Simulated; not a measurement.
# Atoms in SiS₂

SiS₂, tetragonal, space group P4₂/nmc (No. 137), with a = 3.349 Å and c = 11.387 Å. This is the relaxed structure, by PBEsol.

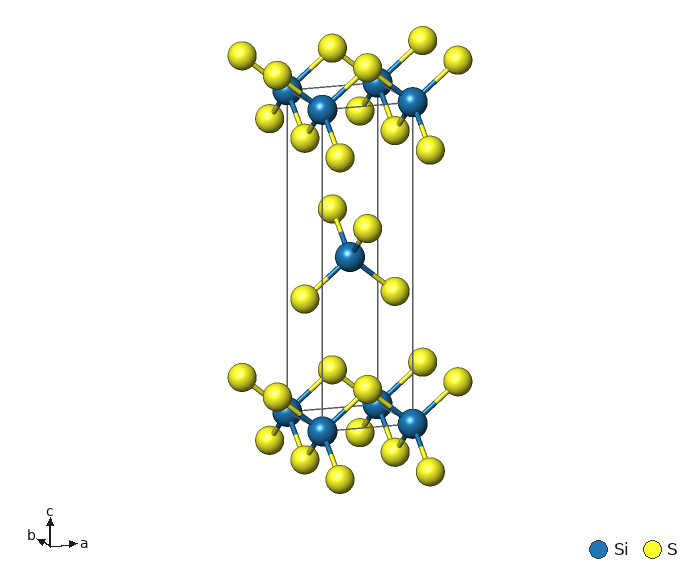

The frame is the conventional cell. Atoms beyond the cell are drawn where they complete the neighbours of those inside.

Each Si has four S neighbours, 2.15 Å away, at the corners of a distorted tetrahedron. The SiS₄ tetrahedra share corners with one another. Each S is bound to two Si. The bonds drawn link the atoms into layers; none run from one layer to the next.

The conventional cell holds 2 formula units in 127.7 Å³, which makes a density of 2.40 g/cm³. This arrangement was built for the calculation; it isn't taken from a measured crystal.

Cost of the run (cell relaxation, PBEsol, SiS2, 6 atoms, k-mesh 8×8×2, cutoff 420 eV): 1.1 s of wall time on 4 threads of AMD EPYC 9R45 (Zen 5), shared host.
